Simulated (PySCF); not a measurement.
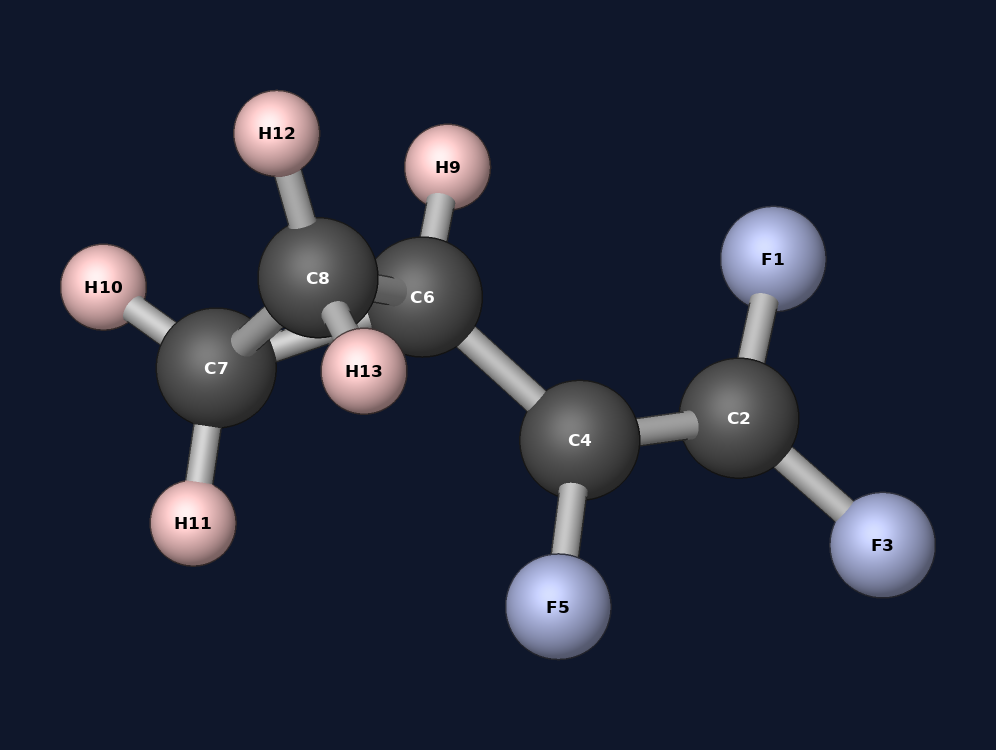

The computed structure is the end point of a GFN2-xTB optimisation. No frequency run is at hand to confirm it as a minimum. Properties computed with GIAO PBE0/pcSseg-1 NMR shielding, non-relativistic, gas phase (PySCF 2.14.0). Principal shieldings σ11 ≤ σ22 ≤ σ33, span Ω = σ33 − σ11, skew κ = 3(σiso − σ22)/Ω.

Question. Which C atom has the most anisotropic shielding?

Answer. C2, with a span of 99 ppm.

Give the shielding tensors of the C atoms.

```
  atom    σ11    σ22    σ33   σiso     Ω      κ
    C2  −42.4   43.6   56.3   19.1  98.7  −0.74
    C4    9.6   49.9   85.6   48.4  76.1  −0.06
    C6  145.0  164.0  220.4  176.5  75.4   0.50
C7, C8  157.1  178.1  207.2  180.8  50.1   0.16
```

Shieldings and span in ppm.

The PBE0/pcSseg-1 NMR shielding run behind this (13 atoms in its input) took 13 s of wall time on one thread (processor not recorded).
